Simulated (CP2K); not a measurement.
# PBE/DZVP-MOLOPT-SR-GTH (core potential) run of SnNH4F (SMILES [NH2][SnH2][F])

What is the vertical ionisation energy of SnNH4F at PBE/DZVP-MOLOPT-SR-GTH (core potential)? 

The calculation is run with CP2K 2026.2.

2 further runs of the same task are left out: 2 set aside as unsound or not needed.

## 1. The molecule

The species is SnNH4F (7 atoms), meant as a singlet with charge 0. As SMILES, `[NH2][SnH2][F]`. Geometry: relaxed at PBE0-D4/def2-TZVP. This is one conformer, not always the lowest.

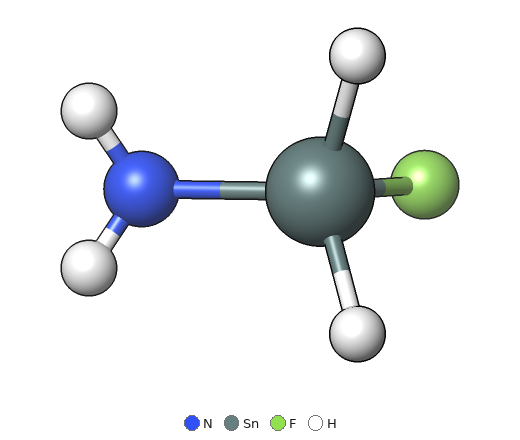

The structure, seen from a chosen angle (nitrogen blue, tin teal, fluorine green, hydrogen white).

## 2. A single-point energy at PBE/DZVP-MOLOPT-SR-GTH (core potential)

molecule.inp

```
&force_eval
  method Quickstep
  &dft
    basis_set_file_name BASIS_MOLOPT
    potential_file_name GTH_POTENTIALS
    &qs
      method GPW
      eps_default 1.0E-10
    &end
    &mgrid
      cutoff 400
      rel_cutoff 50
      ngrids 4
    &end
    &poisson
      periodic NONE
      poisson_solver MULTIPOLE
    &end
    &scf
      scf_guess ATOMIC
      eps_scf 1.0E-06
      max_scf 50
      &ot
        minimizer CG
        preconditioner FULL_SINGLE_INVERSE
      &end
      &outer_scf
        eps_scf 1.0E-06
        max_scf 8
      &end
    &end
    &xc
      &xc_functional PBE
      &end
    &end
    &print
      &moments
        periodic F
        reference COM
        max_moment 1
      &end
      &mo_cubes
        nlumo 5
        nhomo -1
        write_cube F
      &end
      &hirshfeld OFF
      &end
    &end
  &end
  &subsys
    &cell
      abc 10.7 9.8 10.7
      periodic NONE
    &end
    &coord
      N     -0.824600     0.088300    -0.943000
      Sn     0.497700    -0.065100     0.542900
      F      0.233900    -1.827500     1.272400
      H     -1.584200     0.741400    -0.829600
      H     -0.469500     0.125500    -1.885700
      H      0.113100     0.971100     1.833800
      H      2.094900    -0.101800    -0.036600
    &end
    &topology
      &center_coordinates
      &end
    &end
    &kind N
      basis_set DZVP-MOLOPT-SR-GTH-q5
      potential GTH-PBE-q5
    &end
    &kind Sn
      basis_set DZVP-MOLOPT-SR-GTH-q4
      potential GTH-PBE-q4
    &end
    &kind F
      basis_set DZVP-MOLOPT-SR-GTH-q7
      potential GTH-PBE-q7
    &end
    &kind H
      basis_set DZVP-MOLOPT-SR-GTH-q1
      potential GTH-PBE-q1
    &end
  &end
&end
&global
  project_name molecule
  run_type ENERGY
  print_level MEDIUM
&end
```

Started as:

```
$ OMP_NUM_THREADS=1 cp2k.psmp -i molecule.inp -o molecule.out
```

The program printed (excerpt; [...] marks lines left out):

```text
CP2K| version string:                                       CP2K version 2026.2
[...]
 GLOBAL| Method name                                                        CP2K
[...]
 GLOBAL| Run type                                                         ENERGY
[...]
 DFT| Spin restricted Kohn-Sham (RKS) calculation                            RKS
 DFT| Multiplicity                                                             1
[...]
 DFT| Charge                                                                   0
[...]
 FUNCTIONAL| PBE:
 QS| Method:                                                                 GPW
[...]
 QS| Density cutoff [a.u.]:                                                200.0
[...]
 QS| Relative density cutoff [a.u.]:                                        25.0
[...]
                             - Atoms:                                          7
[...]
                             - Spherical basis functions:                     59
[...]
 Number of electrons:                                                         20
[...]
     1 OT CG       0.80E-01    1.6     0.24575075       -38.0326651974 -3.80E+01
[...]
    25 OT CG       0.10E+00    1.6     0.00000061       -40.0168936033 -3.80E-11
  *** SCF run converged in    25 steps ***
[...]
  Overlap energy of the core charge distribution:               0.00000157498629
  Self energy of the core charge distribution:               -102.26530552714291
  Core Hamiltonian energy:                                     29.08300443412794
  Hartree energy:                                              42.82687987032544
  Exchange-correlation energy:                                 -9.66147395562254
  Total energy:                                               -40.01689360332578
[...]
                     Mulliken Population Analysis
 #  Atom  Element  Kind  Atomic population                           Net charge
       1     N        1          5.513796                             -0.513796
       2     Sn       2          3.319519                              0.680481
       3     F        3          7.541043                             -0.541043
       4     H        4          0.889703                              0.110297
       5     H        4          0.889720                              0.110280
       6     H        4          0.923177                              0.076823
       7     H        4          0.923041                              0.076959
 # Total charge                             20.000000                  0.000000
[...]
  Dipole moment [Debye]
    X=  0.6336887E+00 Y=  0.3484613E+01 Z= -0.1340078E+01  Total=      3.7868061
[...]
 HOMO - LUMO gap [eV] :    5.444873
 ENERGY| Total FORCE_EVAL ( QS ) energy [hartree]            -40.016893603325784
[...]
```

It took 63 s on 1 thread of Arm Neoverse V2, shared host; peak memory 0.88 GiB.

## 3. The doublet cation

qs.inp

```
&FORCE_EVAL
  METHOD QS
  &DFT
    BASIS_SET_FILE_NAME BASIS_MOLOPT
    POTENTIAL_FILE_NAME GTH_POTENTIALS
    CHARGE 1
    MULTIPLICITY 2
    LSD T
    &QS
      METHOD GPW
      EPS_DEFAULT 1.0E-10
    &END
    &MGRID
      CUTOFF 400
      REL_CUTOFF 50
      NGRIDS 4
    &END
    &POISSON
      PERIODIC NONE
      POISSON_SOLVER MULTIPOLE
    &END
    &SCF
      SCF_GUESS ATOMIC
      EPS_SCF 1.0E-05
      MAX_SCF 40
      &OT
        MINIMIZER DIIS
        PRECONDITIONER FULL_ALL
      &END
      &OUTER_SCF
        EPS_SCF 1.0E-05
        MAX_SCF 2
      &END
    &END
    &XC
      &XC_FUNCTIONAL PBE
      &END
    &END
    &PRINT
      &MOMENTS
        PERIODIC F
        REFERENCE COM
        MAX_MOMENT 1
      &END
      &MO_CUBES
        NLUMO 2
        NHOMO -1
        WRITE_CUBE F
      &END
      &HIRSHFELD OFF
      &END
    &END
  &END
  &SUBSYS
    &CELL
      ABC 10.7 9.8 10.7
      PERIODIC NONE
    &END
    &COORD
      N      4.270050     5.416500     4.432950
      Sn     5.592350     5.263100     5.918850
      F      5.328550     3.500700     6.648350
      H      3.510450     6.069600     4.546350
      H      4.625150     5.453700     3.490250
      H      5.207750     6.299300     7.209750
      H      7.189550     5.226400     5.339350
    &END
    &KIND N
      BASIS_SET DZVP-MOLOPT-SR-GTH-q5
      POTENTIAL GTH-PBE-q5
    &END
    &KIND Sn
      BASIS_SET DZVP-MOLOPT-SR-GTH-q4
      POTENTIAL GTH-PBE-q4
    &END
    &KIND F
      BASIS_SET DZVP-MOLOPT-SR-GTH-q7
      POTENTIAL GTH-PBE-q7
    &END
    &KIND H
      BASIS_SET DZVP-MOLOPT-SR-GTH-q1
      POTENTIAL GTH-PBE-q1
    &END
  &END
&END

&GLOBAL
  PROJECT qs
  RUN_TYPE ENERGY
  PRINT_LEVEL MEDIUM
&END
```

Started as:

```
$ OMP_NUM_THREADS=1 cp2k.psmp -i qs.inp -o qs.out
```

The program printed (excerpt; [...] marks lines left out):

```text
CP2K| version string:                                       CP2K version 2026.2
[...]
 GLOBAL| Method name                                                        CP2K
[...]
 GLOBAL| Run type                                                         ENERGY
[...]
 DFT| Spin unrestricted (spin-polarized) Kohn-Sham calculation               UKS
 DFT| Multiplicity                                                             2
[...]
 DFT| Charge                                                                   1
[...]
 FUNCTIONAL| PBE:
 QS| Method:                                                                 GPW
[...]
 QS| Density cutoff [a.u.]:                                                200.0
[...]
 QS| Relative density cutoff [a.u.]:                                        25.0
[...]
                             - Atoms:                                          7
[...]
                             - Spherical basis functions:                     59
[...]
 Number of electrons:                                                         10
[...]
     1 OT DIIS     0.15E+00    2.2     0.11998469       -37.7795189902 -3.78E+01
[...]
    19 OT DIIS     0.15E+00    2.4     0.00000907       -39.6557989146 -9.72E-08
  *** SCF run converged in    19 steps ***
[...]
  Overlap energy of the core charge distribution:               0.00000157498629
  Self energy of the core charge distribution:               -102.26530552714291
  Core Hamiltonian energy:                                     28.81766094839374
  Hartree energy:                                              43.14799149253727
  Exchange-correlation energy:                                 -9.35614740338685
  Total energy:                                               -39.65579891461247
[...]
  Dipole moment [Debye]
    X= -0.2139132E+01 Y=  0.4542650E+01 Z= -0.4913578E+01  Total=      7.0252979
[...]
 HOMO - LUMO gap [eV] :    0.054228
 ENERGY| Total FORCE_EVAL ( QS ) energy [hartree]            -39.655798914612468
[...]
```

Wall time 2.5 min (1 thread of Arm Neoverse V2, shared host); peak memory 1.1 GiB.

## 4. Summary of results

At PBE/DZVP-MOLOPT-SR-GTH (core potential):

```
                                          quantity         value
                      singlet SnNH4F: total energy  -40.01689 Eh
                     singlet SnNH4F: dipole moment        3.79 D
                       singlet SnNH4F: HOMO energy      -6.22 eV
                       singlet SnNH4F: LUMO energy      -0.78 eV
                     singlet SnNH4F: HOMO–LUMO gap       5.44 eV
                      doublet cation: total energy  -39.65580 Eh
doublet cation: HOMO energy (highest over α and β)     -13.25 eV
 doublet cation: LUMO energy (lowest over α and β)     -13.19 eV
                              doublet cation: ⟨S²⟩         0.755
vertical ionisation energy (to the doublet cation)      9.826 eV
```

Removing an electron at fixed nuclei costs 9.83 eV (948 kJ/mol). The negative HOMO energy of the first species, 6.22 eV, lies 3.60 eV below that difference.
